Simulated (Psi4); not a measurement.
## Run report: BCl₂F, excited-state calculation

System: BCl₂F, SMILES FB(Cl)Cl.
Method: TDHF/cc-pVTZ, RHF (Psi4 1.11).

A bond length was changed on purpose from its optimised value.

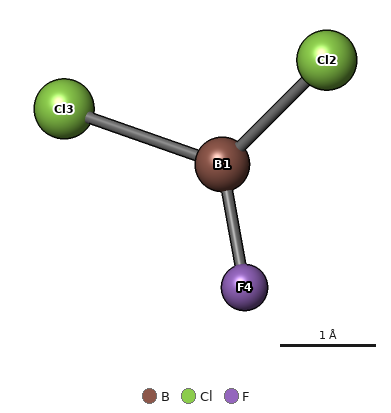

**Figure 1.** The input geometry (ball-and-stick view, seen at a tilt; atoms are numbered from 1 in the order of the input).

## Key numbers

```tsv
quantity	value
outcome	converged
total energy	−1043.328348 hartree
basis functions	128
HOMO	−12.61 eV
LUMO	2.35 eV
dipole moment	1.53 D
lowest excitation	7.81 eV
hardware	1 thread of AMD EPYC (Zen 3), 24 GiB of memory available, shared host
wall time	34 s
peak memory	0.9 GiB
```

## Input file (job.in)
```python
memory 1600 mb

molecule molecule1 {
  0 1
  B
  Cl 1 1.711544
  Cl 1 2.0541 2 123.59228
  F 1 1.323134 2 118.20897 3 -179.8851
  units angstrom
}

set {
  basis    cc-pVTZ
  scf_type pk
  save_jk  true
}

from psi4.driver.procrouting.response.scf_response import tdscf_excitations
energy_value, wavefunction = energy('scf', return_wfn=True)
states = tdscf_excitations(wavefunction, states=3, tda=False)
print_variables()
```

Run as:
```bash
psi4 -i job.in -o job.out -n 1
```

## Log
```
Psi4 1.11 release

   => Loading Basis Set <=

    Name: CC-PVTZ
    Role: ORBITAL
    Keyword: BASIS

         ---------------------------------------------------------
                                   SCF
                              RHF Reference
                        1 Threads,   1525 MiB Core
         ---------------------------------------------------------

  ==> Geometry <==

    Molecular point group: c1
    Full point group: C1

    Geometry (in Angstrom), charge = 0, multiplicity = 1:

       Center              X                  Y                   Z               Mass
    ------------   -----------------  -----------------  -----------------  -----------------
         B            0.000444471758    -0.377024666718    -0.082312537726    11.009305360000
         CL           0.000444471758    -0.377024666718     1.629231462274    34.968852682000
         CL           0.000444471758     1.334031999498    -1.218803582564    34.968852682000
         F           -0.001893772854    -1.543006983289    -0.707743071048    18.998403162730

  Running in c1 symmetry.

  Rotational constants: A =      0.22942  B =      0.08650  C =      0.06282 [cm^-1]
  Rotational constants: A =   6877.84896  B =   2593.29685  C =   1883.22570 [MHz]
  Nuclear repulsion =  170.913006930167171

  Charge       = 0
  Multiplicity = 1
  Electrons    = 48
  Nalpha       = 24
  Nbeta        = 24

  ==> Algorithm <==

  SCF Algorithm Type is PK.
  DIIS enabled.
  MOM disabled.
  Fractional occupation disabled.
  Guess Type is SAD.
  Energy threshold   = 1.00e-06
  Density threshold  = 1.00e-06
  Integral threshold = 1.00e-12

  ==> Primary Basis <==

  Basis Set: CC-PVTZ
    Blend: CC-PVTZ
    Number of shells: 44
    Number of basis functions: 128
    Number of Cartesian functions: 148
    Spherical Harmonics?: true
    Max angular momentum: 3

  ==> Integral Setup <==

  Using in-core PK algorithm.
   Calculation information:
      Number of atoms:                   4
      Number of AO shells:              44
      Number of primitives:            172
      Number of atomic orbitals:       148
      Number of basis functions:       128

      Integral cutoff                 1.00e-12
      Number of threads:                 1

  Performing in-core PK
  Using 68169792 doubles for integral storage.
  We computed 476588 shell quartets total.
  Whereas there are 490545 unique shell quartets.

  ==> DiskJK: Disk-Based J/K Matrices <==

    J tasked:                  Yes
    K tasked:                  Yes
    wK tasked:                  No
    Memory [MiB]:             1144
    Schwarz Cutoff:          1E-12

  Minimum eigenvalue in the overlap matrix is 2.7777297629E-03.
  Reciprocal condition number of the overlap matrix is 6.2869576831E-04.
    Using symmetric orthogonalization.

  ==> Pre-Iterations <==

  SCF Guess: Superposition of Atomic Densities via on-the-fly atomic UHF (no occupation information).

   -------------------------
    Irrep   Nso     Nmo
   -------------------------
     A        128     128
   -------------------------
    Total     128     128
   -------------------------

  ==> Iterations <==

                        Total Energy        Delta E     RMS |[F,P]|

   @RHF iter SAD: -1042.60250395977801   -1.04260e+03   0.00000e+00
   @RHF iter   1: -1043.26559639308971   -6.63092e-01   2.94382e-03 DIIS/ADIIS
   @RHF iter   2: -1043.30714031503521   -4.15439e-02   1.92026e-03 DIIS/ADIIS
   @RHF iter   3: -1043.32740402224022   -2.02637e-02   2.08474e-04 DIIS/ADIIS
   @RHF iter   4: -1043.32818360347437   -7.79581e-04   8.11402e-05 DIIS
   @RHF iter   5: -1043.32833032123403   -1.46718e-04   2.77190e-05 DIIS
   @RHF iter   6: -1043.32834622092651   -1.58997e-05   7.79940e-06 DIIS
   @RHF iter   7: -1043.32834760256287   -1.38164e-06   2.30550e-06 DIIS
   @RHF iter   8: -1043.32834772203205   -1.19469e-07   6.58029e-07 DIIS
  Energy and wave function converged.

  ==> Post-Iterations <==

    Orbital Energies [Eh]
    ---------------------

    Doubly Occupied:

       1A   -104.884321     2A   -104.845201     3A    -26.359501
       4A    -10.611469     5A    -10.567434     6A     -8.078113
       7A     -8.076716     8A     -8.076426     9A     -8.033786
      10A     -8.032738    11A     -8.032600    12A     -7.816888
      13A     -1.670559    14A     -1.168801    15A     -1.077867
      16A     -0.829943    17A     -0.743796    18A     -0.728353
      19A     -0.658824    20A     -0.543054    21A     -0.529734
      22A     -0.502807    23A     -0.468064    24A     -0.463460

    Virtual:

      25A      0.086330    26A      0.118250    27A      0.207269
      28A      0.220074    29A      0.251619    30A      0.270554
      31A      0.286416    32A      0.383412    33A      0.421835
      34A      0.448780    35A      0.455202    36A      0.493623
      37A      0.496641    38A      0.523087    39A      0.529788
      40A      0.532699    41A      0.590444    42A      0.637708
      43A      0.654136    44A      0.719402    45A      0.750195
      46A      0.765710    47A      0.775627    48A      0.804231
      49A      0.838516    50A      0.914057    51A      0.959775
      52A      1.019060    53A      1.061881    54A      1.083600
      55A      1.123504    56A      1.170892    57A      1.214928
      58A      1.266506    59A      1.458705    60A      1.515937
      61A      1.686911    62A      1.715834    63A      1.793452
      64A      1.819411    65A      1.872342    66A      1.915390
      67A      1.950412    68A      1.990690    69A      2.012055
      70A      2.065255    71A      2.085329    72A      2.118793
      73A      2.162610    74A      2.230269    75A      2.239762
      76A      2.261326    77A      2.269032    78A      2.301813
      79A      2.313404    80A      2.315027    81A      2.351430
      82A      2.357599    83A      2.362085    84A      2.375697
      85A      2.379540    86A      2.411142    87A      2.413696
      88A      2.430446    89A      2.457229    90A      2.549354
      91A      2.549606    92A      2.597414    93A      2.601537
      94A      2.604675    95A      2.615513    96A      2.669745
      97A      2.686215    98A      2.718132    99A      2.892502
     100A      2.919896   101A      2.984439   102A      3.008903
     103A      3.203109   104A      3.279051   105A      3.283146
     106A      3.340721   107A      3.505551   108A      3.601452
     109A      3.838411   110A      5.252561   111A      5.270830
     112A      5.348823   113A      5.431501   114A      5.963316
     115A      7.204351   116A      7.340722   117A      7.348949
     118A      7.441284   119A      7.487738   120A      7.540907
     121A      7.644033   122A      7.688896   123A      8.909351
     124A      8.952875   125A      9.338713   126A      9.413090
     127A      9.443670   128A     12.005545

    Final Occupation by Irrep:
              A
    DOCC [    24 ]
    NA   [    24 ]
    NB   [    24 ]

  @RHF Final Energy: -1043.32834772203205

   => Energetics <=

    Nuclear Repulsion Energy =            170.9130069301671710
    One-Electron Energy =               -1782.8815287076718050
    Two-Electron Energy =                 568.6401740554723574
    Total Energy =                      -1043.3283477220320492

Computation Completed

Properties will be evaluated at   0.000000,   0.000000,   0.000000 [a0]

Properties computed using the SCF density matrix

 Multipole Moments:

 ------------------------------------------------------------------------------------
     Multipole            Electronic (a.u.)      Nuclear  (a.u.)        Total (a.u.)
 ------------------------------------------------------------------------------------

 L = 1.  Multiply by 2.5417464519 to convert [e a0] to [Debye]
 Dipole X            :          0.0005864            0.0005489            0.0011353
 Dipole Y            :         -1.2520908            0.9390776           -0.3130132
 Dipole Z            :          0.1459910            0.3704310            0.5164219
 Magnitude           :                                                    0.6038793

 ------------------------------------------------------------------------------------

	total time  =         12 seconds =       0.20 minutes

******************************************************************************************
**********                               WARNING                                **********
**********       The names of excited state variables changed between 1.5       **********
**********     and 1.6. For a quick solution, remove the symmetry specifier     **********
**********   from the variable name. For full details, see 'Notes on Psivars'   **********
**********                        in the documentation.                         **********
******************************************************************************************

         ---------------------------------------------------------
                         TDSCF excitation energies
         ---------------------------------------------------------

  ==> Options <==

     Residual threshold  : 1.0000e-04
     Initial guess       : denominators
     Reference           : RHF
     Solver type         : RPA (Hamiltonian)

  ==> Requested Excitations <==

      3 singlet states with A symmetry

  ==> Seeking the lowest 3 singlet states with A symmetry

                        Generalized Hamiltonian Solver

  ==> Options <==

    Max number of iterations        = 60
    Eigenvector tolerance           = 1.0000e-04
    Max number of expansion vectors = 600

  => Iterations <=
                              Max[D[value]]     Max[|R|]   # vectors
  HamiltonianSolver iter   1:   3.20837e-01  2.53608e-01     12
  HamiltonianSolver iter   2:   2.18982e-02  8.19458e-02     18
  HamiltonianSolver iter   3:   1.94786e-03  3.09046e-02     24
  HamiltonianSolver iter   4:   1.45773e-04  9.28932e-03     30
  HamiltonianSolver iter   5:   1.47536e-05  2.72049e-03     36
  HamiltonianSolver iter   6:   1.20550e-06  8.36049e-04     42
  HamiltonianSolver iter   7:   1.19034e-07  2.71601e-04     48
  HamiltonianSolver iter   8:   9.89837e-09  8.35244e-05     52      Converged

******************************************************************************************
**********                               WARNING                                **********
**********  Length-gauge rotatory strengths are **NOT** gauge-origin invariant  **********
******************************************************************************************

                                    Excitation Energy         Total Energy        Oscillator Strength             Rotatory Strength
     #   Sym: GS->ES (Trans)        au              eV              au          au (length)    au (velocity)    au (length)    au (velocity)
    ---- -------------------- --------------- --------------- --------------- --------------- --------------- --------------- ---------------
     1        A->A (1 A)       0.28708         7.81190        -1043.04127      0.0115          0.0113         -0.0002         -0.0002
     2        A->A (1 A)       0.28814         7.84080        -1043.04020      0.0074          0.0058          0.0000          0.0000
     3        A->A (1 A)       0.30591         8.32424        -1043.02244      0.0002          0.0003          0.0005          0.0005

Contributing excitations and de-excitations
Only contributions with abs(coeff) > 1.00e-01 will be printed:

Excited State    1 (1 A):   0.28708 au   158.71 nm f = 0.0115
  Sums of squares: Xssq =  1.003115e+00; Yssq =  3.115127e-03; Xssq - Yssq =  1.000000e+00
     22a  ->  26a    -0.156000 ( 2.434%)
     24a  ->  26a     0.913128 (83.380%)
     24a  ->  27a     0.261681 ( 6.848%)
     24a  ->  29a     0.151544 ( 2.297%)
     24a  ->  31a    -0.123909 ( 1.535%)

Excited State    2 (1 A):   0.28814 au   158.13 nm f = 0.0074
  Sums of squares: Xssq =  1.003418e+00; Yssq =  3.417650e-03; Xssq - Yssq =  1.000000e+00
     22a  ->  25a     0.107145 ( 1.148%)
     23a  ->  26a     0.918537 (84.371%)
     23a  ->  27a     0.260397 ( 6.781%)
     23a  ->  29a     0.151728 ( 2.302%)
     23a  ->  31a    -0.124301 ( 1.545%)

Excited State    3 (1 A):   0.30591 au   148.94 nm f = 0.0002
  Sums of squares: Xssq =  1.001844e+00; Yssq =  1.844368e-03; Xssq - Yssq =  1.000000e+00
     22a  ->  25a    -0.510996 (26.112%)
     23a  ->  26a     0.104501 ( 1.092%)
     24a  ->  25a    -0.825757 (68.188%)

******************************************************************************************
**********                               WARNING                                **********
**********       The names of excited state variables changed between 1.5       **********
**********     and 1.6. For a quick solution, remove the symmetry specifier     **********
**********   from the variable name. For full details, see 'Notes on Psivars'   **********
**********                        in the documentation.                         **********
******************************************************************************************

  Variable Map:
  ----------------------------------------------------------------------------
  "CURRENT ENERGY"           =>   -1043.328347722032
  "CURRENT REFERENCE ENERGY" =>   -1043.328347722032
  "DD SOLVATION ENERGY"      =>       0.000000000000
  "HF KINETIC ENERGY"        =>    1042.875253601583
  "HF POTENTIAL ENERGY"      =>   -2086.203601323615
  "HF TOTAL ENERGY"          =>   -1043.328347722032
  "HF VIRIAL RATIO"          =>       2.000434466269
  "NUCLEAR REPULSION ENERGY" =>     170.913006930167
  "ONE-ELECTRON ENERGY"      =>   -1782.881528707672
  "PCM POLARIZATION ENERGY"  =>       0.000000000000
  "PE ENERGY"                =>       0.000000000000
  "SCF ITERATION ENERGY"     =>   -1043.328347722032
  "SCF ITERATIONS"           =>       8.000000000000
  "SCF TOTAL ENERGY"         =>   -1043.328347722032
  "TWO-ELECTRON ENERGY"      =>     568.640174055472

  Array Variable Map:
  ----------------------------------------------------------------------------
  "CURRENT DIPOLE"           =>       0.001135300852 ... 0.516421943521 1 by 3
  "SCF DIPOLE"               =>       0.001135300852 ... 0.516421943521 1 by 3
  "SCF TOTAL ENERGIES"       =>   -1042.602503959778 ... -1043.328347722032 1 by 9

    Psi4 run time: 0:00:32.80
```

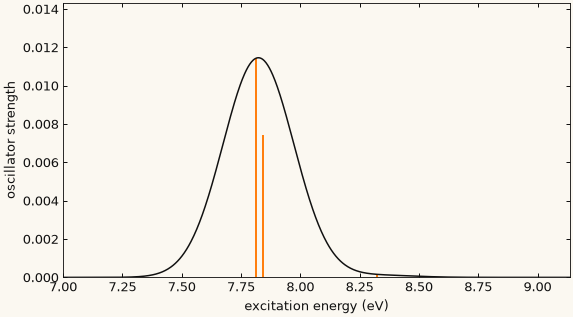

**Figure 2.** Computed excitations as sticks (degenerate states added up, dark ones marked on the axis), with a Gaussian envelope of 0.35 eV full width at half maximum, scaled to the tallest. Of the 3 states the lowest lies at 7.81 eV (f = 0.011); the strongest line is at 7.81 eV, or 159 nm (f = 0.011).

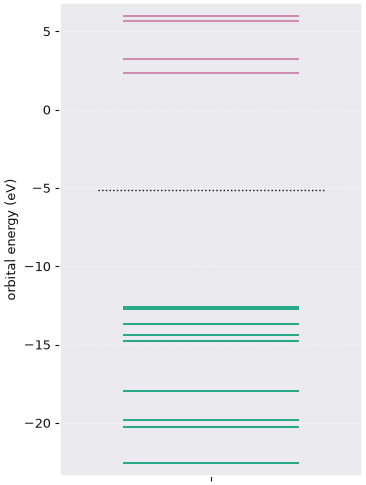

**Figure 3.** Orbital energies near the frontier; the dotted line parts filled from empty levels, and levels within 0.02 eV of each other stand side by side. Highest filled −12.61 eV, lowest empty 2.35 eV, 14.96 eV apart.
